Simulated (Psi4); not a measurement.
## C2H6AlF: single-point calculation

C2H6AlF, SMILES [CH3][Al]([CH3])[F], computed with HF/cc-pVQZ-F12, RHF (Psi4 1.11).

The geometry comes from this level: PBE0-D4/def2-TZVP.

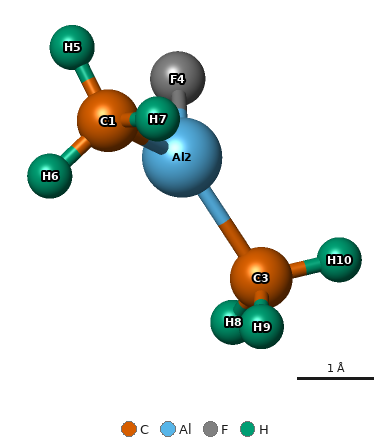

Figure 1. The structure as given in the input (ball-and-stick view, seen at a tilt; atoms are numbered from 1 in the order of the input). Sticks mark near contacts.

**Summary**

| quantity | value |
| --- | --- |
| outcome | converged |
| total energy | −420.782925 hartree |
| basis functions | 561 |
| HOMO | −11.02 eV |
| LUMO | 0.54 eV |
| dipole moment | 1.95 D |
| hardware | 1 thread of Intel Xeon @ 2.50GHz (Skylake/Cascade Lake), 12 GiB of memory available, shared host |
| wall time | 1.9 min |
| peak memory | 1.5 GiB |

**Input (c2h6alf.py)**
```python
import psi4

psi4.set_memory('1600 MB')
psi4.set_num_threads(1)
psi4.core.set_output_file('psi4.out', False)

mol = psi4.geometry("""
0 1
C     -0.566700     1.412600    -0.858500
Al    -0.288600    -0.445300    -0.364300
C      0.794700    -1.093100     1.112200
F     -1.047300    -1.600600    -1.281300
H     -1.184400     1.517100    -1.752900
H     -1.054000     1.963400    -0.046800
H      0.387100     1.917300    -1.043800
H      0.189400    -1.676700     1.813200
H      1.269800    -0.283800     1.672000
H      1.583200    -1.762300     0.753400
symmetry c1
""")

options = {'basis': 'cc-pVQZ-F12', 'reference': 'rhf', 'puream': True, 'scf_type': 'df'}
psi4.set_options(options)

e_tot, wfn = psi4.energy("hf", return_wfn=True)
print(f'hf energy: {e_tot:.10f} Eh')
```

Launch command:
```bash
python c2h6alf.py
```

**What the program printed**
```
=> Loading Basis Set <=

    Name: CC-PVQZ-F12
    Role: ORBITAL
    Keyword: BASIS

         ---------------------------------------------------------
                                   SCF
                              RHF Reference
                        1 Threads,   1525 MiB Core
         ---------------------------------------------------------

  ==> Geometry <==

    Molecular point group: c1
    Full point group: C1

    Geometry (in Angstrom), charge = 0, multiplicity = 1:

       Center              X                  Y                   Z               Mass
    ------------   -----------------  -----------------  -----------------  -----------------
         C           -0.254343692027     1.897975836960    -0.467564489958    12.000000000000
         AL           0.023756307973     0.040075836960     0.026635510042    26.981538530000
         C            1.107056307973    -0.607724163040     1.503135510042    12.000000000000
         F           -0.734943692027    -1.115224163040    -0.890364489958    18.998403162730
         H           -0.872043692027     2.002475836960    -1.361964489958     1.007825032230
         H           -0.741643692027     2.448775836960     0.344135510042     1.007825032230
         H            0.699456307973     2.402675836960    -0.652864489958     1.007825032230
         H            0.501756307973    -1.191324163040     2.204135510042     1.007825032230
         H            1.582156307973     0.201575836960     2.062935510042     1.007825032230
         H            1.895556307973    -1.276924163040     1.144335510042     1.007825032230

  Running in c1 symmetry.

  Rotational constants: A =      0.20338  B =      0.16483  C =      0.09420 [cm^-1]
  Rotational constants: A =   6097.28207  B =   4941.51928  C =   2823.91756 [MHz]
  Nuclear repulsion =  153.324374710563518

  Charge       = 0
  Multiplicity = 1
  Electrons    = 40
  Nalpha       = 20
  Nbeta        = 20

  ==> Algorithm <==

  SCF Algorithm Type is DF.
  DIIS enabled.
  MOM disabled.
  Fractional occupation disabled.
  Guess Type is SAD.
  Energy threshold   = 1.00e-06
  Density threshold  = 1.00e-06
  Integral threshold = 1.00e-12

  ==> Primary Basis <==

  Basis Set: CC-PVQZ-F12
    Blend: CC-PVQZ-F12
    Number of shells: 167
    Number of basis functions: 561
    Number of Cartesian functions: 692
    Spherical Harmonics?: true
    Max angular momentum: 4

   => Loading Basis Set <=

    Name: (CC-PVQZ-F12 AUX)
    Role: JKFIT
    Keyword: DF_BASIS_SCF

  ==> Integral Setup <==

  ==> DiskDFJK: Density-Fitted J/K Matrices <==

    J tasked:                  Yes
    K tasked:                  Yes
    wK tasked:                  No
    Integrals threads:           1
    Memory [MiB]:             1144
    Algorithm:                Disk
    Integral Cache:           NONE
    Schwarz Cutoff:          1E-12
    Fitting Condition:       1E-10

   => Auxiliary Basis Set <=

  Basis Set: (CC-PVQZ-F12 AUX)
    Blend: CC-PV5Z-JKFIT
    Number of shells: 241
    Number of basis functions: 1117
    Number of Cartesian functions: 1611
    Spherical Harmonics?: true
    Max angular momentum: 6

  Minimum eigenvalue in the overlap matrix is 5.4649092183E-06.
  Reciprocal condition number of the overlap matrix is 4.3096663184E-07.
    Using symmetric orthogonalization.

  ==> Pre-Iterations <==

  SCF Guess: Superposition of Atomic Densities via on-the-fly atomic UHF (no occupation information).

   -------------------------
    Irrep   Nso     Nmo
   -------------------------
     A        561     561
   -------------------------
    Total     561     561
   -------------------------

  ==> Iterations <==

                           Total Energy        Delta E     RMS |[F,P]|

   @DF-RHF iter SAD:  -419.40591813654675   -4.19406e+02   0.00000e+00
   @DF-RHF iter   1:  -420.55839892886348   -1.15248e+00   1.23165e-03 DIIS/ADIIS
   @DF-RHF iter   2:  -420.73275161543995   -1.74353e-01   6.54155e-04 DIIS/ADIIS
   @DF-RHF iter   3:  -420.78084848493017   -4.80969e-02   8.71293e-05 DIIS
   @DF-RHF iter   4:  -420.78257085895473   -1.72237e-03   3.76475e-05 DIIS
   @DF-RHF iter   5:  -420.78290902201798   -3.38163e-04   7.43639e-06 DIIS
   @DF-RHF iter   6:  -420.78292424539558   -1.52234e-05   1.32783e-06 DIIS
   @DF-RHF iter   7:  -420.78292483963349   -5.94238e-07   2.93005e-07 DIIS
  Energy and wave function converged.

  ==> Post-Iterations <==

    Orbital Energies [Eh]
    ---------------------

    Doubly Occupied:

       1A    -58.459605     2A    -26.232552     3A    -11.195083
       4A    -11.194721     5A     -4.874823     6A     -3.191144
       7A     -3.188837     8A     -3.187483     9A     -1.520744
      10A     -0.929549    11A     -0.919352    12A     -0.660145
      13A     -0.611267    14A     -0.606555    15A     -0.551769
      16A     -0.546316    17A     -0.541036    18A     -0.539607
      19A     -0.480994    20A     -0.404980

    Virtual:

      21A      0.019865    22A      0.023084    23A      0.026377
      24A      0.028824    25A      0.062879    26A      0.068369
      27A      0.073901    28A      0.073945    29A      0.079632
      30A      0.089817    31A      0.091557    32A      0.099909
      33A      0.117032    34A      0.126739    35A      0.143932
      36A      0.151890    37A      0.167856    38A      0.179143
      39A      0.188271    40A      0.192713    41A      0.198344
      42A      0.210052    43A      0.212168    44A      0.233887
      45A      0.245441    46A      0.252151    47A      0.258525
      48A      0.260163    49A      0.265915    50A      0.273921
      51A      0.280800    52A      0.289359    53A      0.307573
      54A      0.319166    55A      0.326201    56A      0.338857
      57A      0.350990    58A      0.351560    59A      0.396892
      60A      0.402229    61A      0.405650    62A      0.411930
      63A      0.432358    64A      0.451404    65A      0.456282
      66A      0.471695    67A      0.475965    68A      0.499024
      69A      0.509377    70A      0.518603    71A      0.531800
      72A      0.542917    73A      0.548674    74A      0.551387
      75A      0.569437    76A      0.578438    77A      0.580911
      78A      0.600460    79A      0.601992    80A      0.617077
      81A      0.629359    82A      0.640852    83A      0.642565
      84A      0.648009    85A      0.664246    86A      0.673454
      87A      0.702262    88A      0.704858    89A      0.717907
      90A      0.721045    91A      0.730132    92A      0.743939
      93A      0.744751    94A      0.747752    95A      0.750082
      96A      0.765514    97A      0.780284    98A      0.796447
      99A      0.803122   100A      0.808452   101A      0.819629
     102A      0.828902   103A      0.836900   104A      0.859642
     105A      0.861901   106A      0.868626   107A      0.896730
     108A      0.896926   109A      0.909930   110A      0.919052
     111A      0.923296   112A      0.935426   113A      0.956525
     114A      0.965612   115A      0.974083   116A      0.995253
     117A      1.004484   118A      1.028984   119A      1.043671
     120A      1.045514   121A      1.068149   122A      1.082370
     123A      1.097009   124A      1.122988   125A      1.130701
     126A      1.153681   127A      1.157207   128A      1.163955
     129A      1.182386   130A      1.189024   131A      1.207234
     132A      1.219112   133A      1.231457   134A      1.246615
     135A      1.252082   136A      1.264003   137A      1.284361
     138A      1.318818   139A      1.329614   140A      1.336109
     141A      1.346831   142A      1.367986   143A      1.372886
     144A      1.416191   145A      1.430358   146A      1.450280
     147A      1.460633   148A      1.474035   149A      1.477535
     150A      1.498496   151A      1.503046   152A      1.514372
     153A      1.536054   154A      1.542438   155A      1.555810
     156A      1.561682   157A      1.572933   158A      1.585593
     159A      1.603659   160A      1.611359   161A      1.641514
     162A      1.648681   163A      1.658258   164A      1.666614
     165A      1.678178   166A      1.680410   167A      1.694245
     168A      1.700326   169A      1.721604   170A      1.728333
     171A      1.767042   172A      1.780077   173A      1.785129
     174A      1.793143   175A      1.794955   176A      1.808089
     177A      1.812372   178A      1.817719   179A      1.823556
     180A      1.841595   181A      1.845365   182A      1.861785
     183A      1.868004   184A      1.881454   185A      1.890346
     186A      1.916949   187A      1.925571   188A      1.936133
     189A      1.953661   190A      1.961674   191A      1.973514
     192A      1.983677   193A      2.007054   194A      2.026917
     195A      2.031421   196A      2.056631   197A      2.061821
     198A      2.070268   199A      2.073579   200A      2.107736
     201A      2.112485   202A      2.146237   203A      2.149994
     204A      2.160835   205A      2.194682   206A      2.198078
     207A      2.216187   208A      2.240750   209A      2.246698
     210A      2.254028   211A      2.265202   212A      2.279225
     213A      2.297811   214A      2.315178   215A      2.326011
     216A      2.332965   217A      2.337479   218A      2.342911
     219A      2.374026   220A      2.396371   221A      2.450597
     222A      2.462679   223A      2.477179   224A      2.484513
     225A      2.491649   226A      2.527160   227A      2.535899
     228A      2.553101   229A      2.560720   230A      2.579497
     231A      2.580141   232A      2.596317   233A      2.608215
     234A      2.617660   235A      2.628000   236A      2.644588
     237A      2.673492   238A      2.680415   239A      2.728550
     240A      2.744001   241A      2.751396   242A      2.763775
     243A      2.785120   244A      2.795888   245A      2.796978
     246A      2.847617   247A      2.857295   248A      2.860945
     249A      2.887489   250A      2.908071   251A      2.909312
     252A      2.913248   253A      2.924463   254A      2.940287
     255A      2.950383   256A      2.978630   257A      2.993312
     258A      3.002769   259A      3.021927   260A      3.026215
     261A      3.036691   262A      3.044879   263A      3.075994
     264A      3.079372   265A      3.097484   266A      3.108357
     267A      3.112493   268A      3.132481   269A      3.143253
     270A      3.150162   271A      3.170180   272A      3.182273
     273A      3.216639   274A      3.229148   275A      3.244350
     276A      3.258219   277A      3.263922   278A      3.279923
     279A      3.297210   280A      3.299398   281A      3.314116
     282A      3.326144   283A      3.349050   284A      3.356195
     285A      3.378479   286A      3.391682   287A      3.396167
     288A      3.404186   289A      3.430216   290A      3.435190
     291A      3.457342   292A      3.471067   293A      3.478061
     294A      3.495615   295A      3.500120   296A      3.528219
     297A      3.531748   298A      3.552396   299A      3.554331
     300A      3.581773   301A      3.586265   302A      3.610229
     303A      3.616435   304A      3.668680   305A      3.681493
     306A      3.693809   307A      3.718100   308A      3.722328
     309A      3.745998   310A      3.755832   311A      3.792003
     312A      3.821473   313A      3.841633   314A      3.851962
     315A      3.891645   316A      3.910154   317A      3.916367
     318A      3.944384   319A      3.971727   320A      3.978962
     321A      4.012890   322A      4.019971   323A      4.046773
     324A      4.051557   325A      4.067250   326A      4.074466
     327A      4.090077   328A      4.096426   329A      4.106180
     330A      4.122808   331A      4.137814   332A      4.141358
     333A      4.172205   334A      4.180797   335A      4.192924
     336A      4.223359   337A      4.233647   338A      4.258479
     339A      4.266772   340A      4.321547   341A      4.353750
     342A      4.379454   343A      4.422636   344A      4.457787
     345A      4.473626   346A      4.517105   347A      4.526687
     348A      4.534474   349A      4.553641   350A      4.620565
     351A      4.664538   352A      4.698157   353A      4.759962
     354A      4.803968   355A      4.818632   356A      4.839727
     357A      4.849540   358A      4.867704   359A      4.872759
     360A      4.921406   361A      4.939695   362A      4.957072
     363A      4.970109   364A      5.044895   365A      5.079912
     366A      5.120443   367A      5.132764   368A      5.154333
     369A      5.212455   370A      5.222936   371A      5.233735
     372A      5.255077   373A      5.257877   374A      5.313804
     375A      5.332681   376A      5.378766   377A      5.450578
     378A      5.453068   379A      5.508230   380A      5.510561
     381A      5.550957   382A      5.577494   383A      5.655669
     384A      5.697141   385A      5.713656   386A      5.763857
     387A      5.789050   388A      5.918246   389A      5.927210
     390A      5.929638   391A      5.947409   392A      5.960092
     393A      5.984109   394A      6.002203   395A      6.017154
     396A      6.023102   397A      6.027679   398A      6.029519
     399A      6.066478   400A      6.097585   401A      6.161283
     402A      6.166617   403A      6.198760   404A      6.274689
     405A      6.333654   406A      6.378744   407A      6.396409
     408A      6.400629   409A      6.441928   410A      6.504052
     411A      6.651563   412A      6.711745   413A      6.730135
     414A      6.757028   415A      6.805431   416A      6.976256
     417A      6.985274   418A      7.002509   419A      7.015628
     420A      7.036036   421A      7.049583   422A      7.077063
     423A      7.083771   424A      7.120292   425A      7.167282
     426A      7.469372   427A      7.473144   428A      7.514410
     429A      7.681492   430A      7.686113   431A      7.696769
     432A      7.703019   433A      7.718937   434A      7.804201
     435A      7.934669   436A      7.976698   437A      7.986214
     438A      7.995520   439A      8.001039   440A      8.007843
     441A      8.026280   442A      8.030297   443A      8.045939
     444A      8.061433   445A      8.069561   446A      8.092487
     447A      8.098574   448A      8.148932   449A      8.159517
     450A      8.184809   451A      8.194403   452A      8.199915
     453A      8.234534   454A      8.245972   455A      8.264330
     456A      8.311972   457A      8.495761   458A      8.767697
     459A      8.800664   460A      8.843923   461A      8.854036
     462A      8.925472   463A      8.931124   464A      8.960158
     465A      8.990121   466A      9.178046   467A      9.183391
     468A      9.230932   469A      9.299053   470A      9.314835
     471A      9.331751   472A      9.377046   473A     10.057557
     474A     10.131011   475A     10.368617   476A     10.470480
     477A     11.083927   478A     11.173498   479A     11.261149
     480A     11.395220   481A     11.413276   482A     12.086393
     483A     12.089419   484A     12.173049   485A     12.200561
     486A     12.286259   487A     12.319508   488A     12.330508
     489A     12.370429   490A     12.448238   491A     12.678604
     492A     12.695641   493A     12.713029   494A     12.733753
     495A     12.845842   496A     12.888730   497A     13.012142
     498A     13.021705   499A     13.056844   500A     13.085832
     501A     13.261216   502A     13.289398   503A     13.555711
     504A     13.626348   505A     13.636936   506A     13.646167
     507A     13.697597   508A     13.700942   509A     14.089159
     510A     14.750531   511A     14.792562   512A     14.906564
     513A     14.920629   514A     14.951860   515A     14.955589
     516A     14.994481   517A     15.009865   518A     15.024715
     519A     15.030994   520A     15.089629   521A     15.133832
     522A     15.171763   523A     15.401237   524A     15.449405
     525A     16.337266   526A     16.368575   527A     16.555115
     528A     16.569033   529A     16.570024   530A     16.596705
     531A     17.242216   532A     17.584306   533A     18.404360
     534A     20.861782   535A     20.881927   536A     20.991367
     537A     21.035032   538A     21.124275   539A     21.159469
     540A     21.290742   541A     25.812157   542A     25.838180
     543A     25.856664   544A     25.873770   545A     25.939871
     546A     25.995802   547A     32.358149   548A     32.419859
     549A     32.491842   550A     32.570610   551A     32.611241
     552A     37.290726   553A     39.446401   554A     39.503174
     555A     56.942708   556A     57.226614   557A     57.790812
     558A     57.911302   559A     57.965308   560A     58.099068
     561A     78.685197

    Final Occupation by Irrep:
              A
    DOCC [    20 ]
    NA   [    20 ]
    NB   [    20 ]

  @DF-RHF Final Energy:  -420.78292483963349

   => Energetics <=

    Nuclear Repulsion Energy =            153.3243747105635180
    One-Electron Energy =                -888.5414594465526079
    Two-Electron Energy =                 314.4341598963556521
    Total Energy =                       -420.7829248396334947

Computation Completed

Properties will be evaluated at   0.000000,   0.000000,   0.000000 [a0]

Properties computed using the SCF density matrix

 Multipole Moments:

 ------------------------------------------------------------------------------------
     Multipole            Electronic (a.u.)      Nuclear  (a.u.)        Total (a.u.)
 ------------------------------------------------------------------------------------

 L = 1.  Multiply by 2.5417464519 to convert [e a0] to [Debye]
 Dipole X            :         -3.1947225            3.5448471            0.3501246
 Dipole Y            :         -4.7801567            5.3152959            0.5351393
 Dipole Z            :         -3.9009162            4.3220312            0.4211149
 Magnitude           :                                                    0.7657017

 ------------------------------------------------------------------------------------

	total time  =        115 seconds =       1.92 minutes
```

**Standard output**
```
hf energy: -420.7829248396 Eh
```

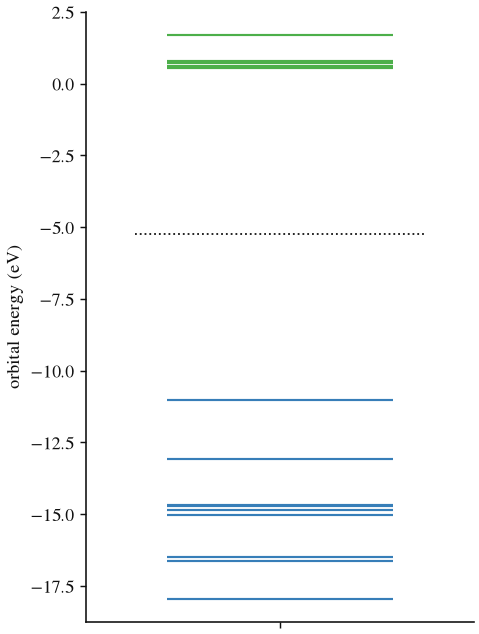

Figure 2. Orbital energies near the frontier; the dotted line parts filled from empty levels, and levels within 0.02 eV of each other stand side by side. Highest filled −11.02 eV, lowest empty 0.54 eV, 11.56 eV apart.
